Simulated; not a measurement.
# Bands of Ga₂Se₂ 4 layers along high-symmetry lines

Ga₂Se₂ 4 layers, with a = 3.771 Å in the plane. The plot shows bands calculated with the PBE functional (a plane-wave cutoff of 420 eV and 12 × 12 × 1 k-points). Zero is the top of the valence band.

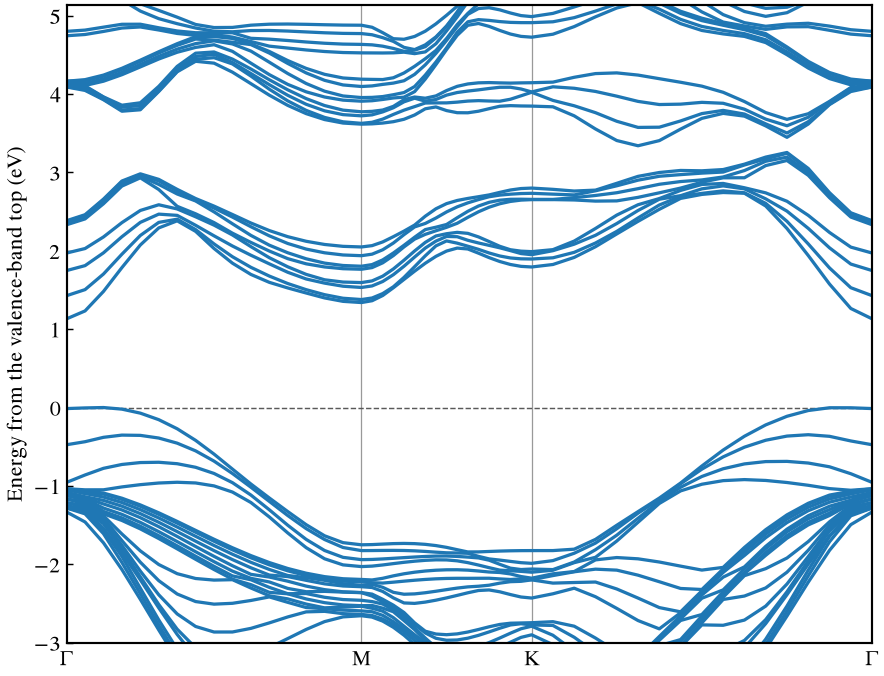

Along this path the valence-band top lies between Γ and M (about 12 % of the way from Γ) and the conduction-band bottom at Γ. The gap between them is 1.13 eV and indirect; the smallest vertical gap is 1.15 eV, at Γ. Another maximum, between Γ and K (about 12 % of the way from Γ), lies only 3 meV lower. Gaps from PBE tend to fall short of measured ones, often by a third or more. The run leaves out spin–orbit coupling, which splits some of these bands by up to a few tenths of an eV.

| point | highest filled (eV) | lowest empty (eV) | difference (eV) |
| --- | --- | --- | --- |
| Γ | −0.01 | 1.13 | 1.15 |
| M | −1.75 | 1.34 | 3.09 |
| K | −1.83 | 1.79 | 3.62 |

Measured cost: 98 s on 4 threads of Intel Xeon Platinum 8488C (Sapphire Rapids), shared host (SCF, bands and DOS, PBE-D3(BJ), GaSe, 16 atoms, k-mesh 12×12×1, cutoff 420 eV).
